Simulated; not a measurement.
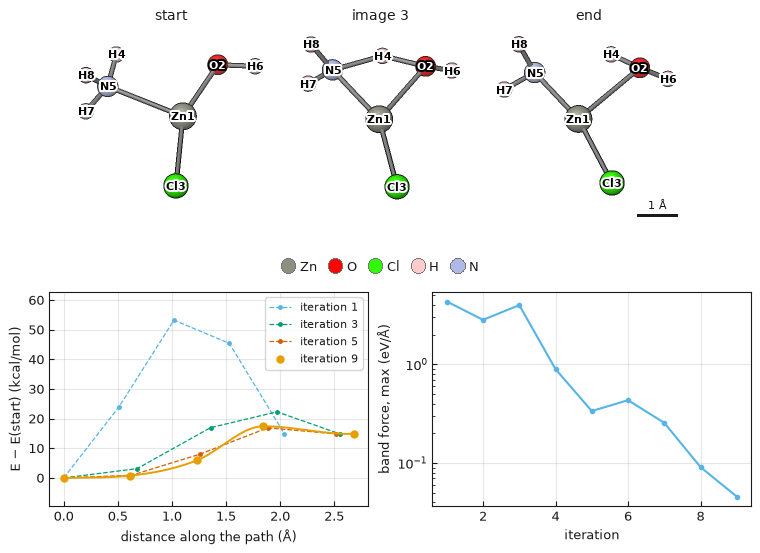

A search for the minimum-energy path of ZnNH₄OCl by the nudged elastic band. Images are numbered from 0 (start) to 4 (end). The plot follows the band through its iterations. The picture is a ball-and-stick view, seen at a tilt.

Theory: RKS r2SCAN-D4/cc-pVDZ. Set-up: 3 movable images; climbing image.

Q: Judge this run.

A: The run is converged, with reservations. The band converged in 9 iterations. The largest component of the band force went from 4.3 to 0.046 eV/Å. The climbing image converged on the top of the path. Its curvatures weren't checked. The largest force component is 0.49 eV/Å at the start and 0.54 eV/Å at the end; unless such forces sit on atoms held in place, that end is no minimum, and the barrier measured from it can be far off. The first iteration put the highest image at 53.2 kcal/mol. The highest point, image 3, lies 17.4 kcal/mol above the start and 2.5 kcal/mol above the end; the end is at +14.9 kcal/mol relative to the start.

Cost: 67 s on 8 threads of Arm Neoverse V2, on a shared host.
